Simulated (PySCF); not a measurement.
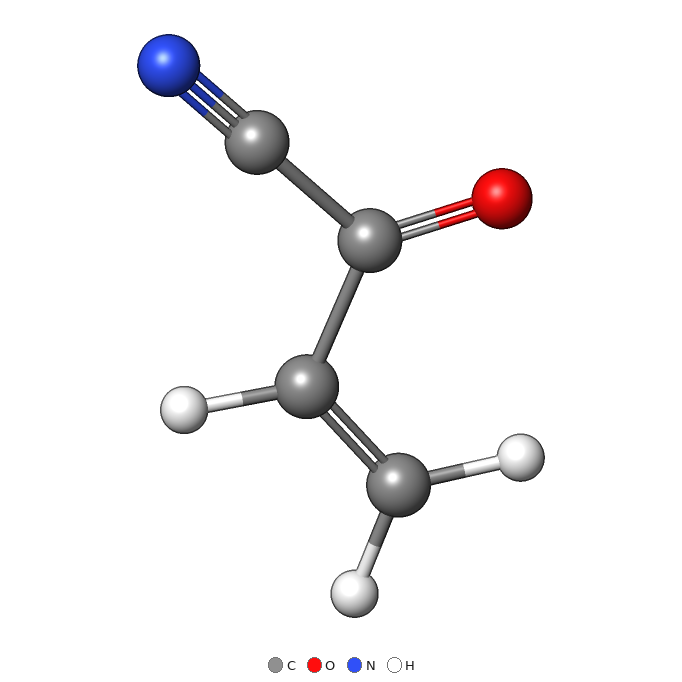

The picture shows a molecular structure as a ball-and-stick model.

Computed geometry: PBE0-D3(BJ)/def2-SVP optimisation. No frequency run is at hand to confirm it as a minimum.

### Which formula does it have?

C₄H₃NO, 9 atoms: 4 carbon, 3 hydrogen, 1 nitrogen and 1 oxygen.

### Does it have rings?

It has no ring.

### Give a SMILES string for it.

C=CC(=O)C#N

### Which point group does it belong to?

Cs.

The PBE0-D3(BJ)/def2-SVP geometry optimisation behind this (9 atoms in its input) took 14 s of wall time on one thread (processor not recorded).
